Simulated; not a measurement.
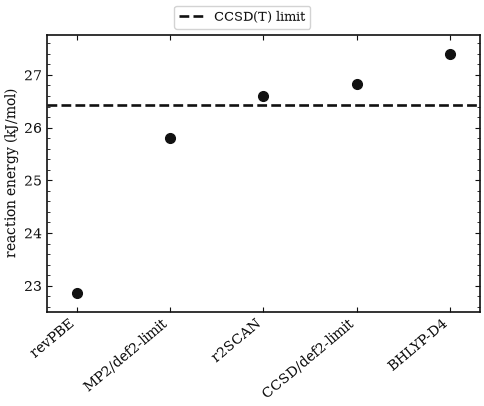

Electronic reaction energy of CH₅ISSi (CS[SiH2]I) + CH₄Cl₂OSi (CO[SiH](Cl)Cl) → C₂H₈OSSi (CO[SiH2]SC) + SiHICl₂ (Cl[SiH](Cl)I) (SMILES in brackets) at several levels (functionals in def2-TZVPP unless a basis is named), isolated molecules at PBE0-D4 triple-zeta geometries, minima by their frequencies, no zero-point or thermal terms. The line is frozen-core CCSD(T) at the basis limit (MP2 extrapolated from triple and quadruple zeta, plus CCSD(T) less MP2 in a smaller set). No dispersion term is added to revPBE and r2SCAN. Core potentials past Kr.

### What range do the values span, the line included?

From 22.9 kJ/mol (revPBE) to 27.4 kJ/mol (BHLYP-D4).

### Give the values.

```csv
level,kJ/mol,less CCSD(T) limit
revPBE,22.9,−3.6
MP2/def2-limit,25.8,−0.6
r2SCAN,26.6,0.2
CCSD/def2-limit,26.8,0.4
BHLYP-D4,27.4,1.0
CCSD(T) limit,26.4,0.0
```

Known limits of this run: outer-core shells are correlated without core-valence functions, which makes the correlated values less sure; spin-orbit coupling is left out, and with I it can shift these values; one conformer of each flexible molecule.
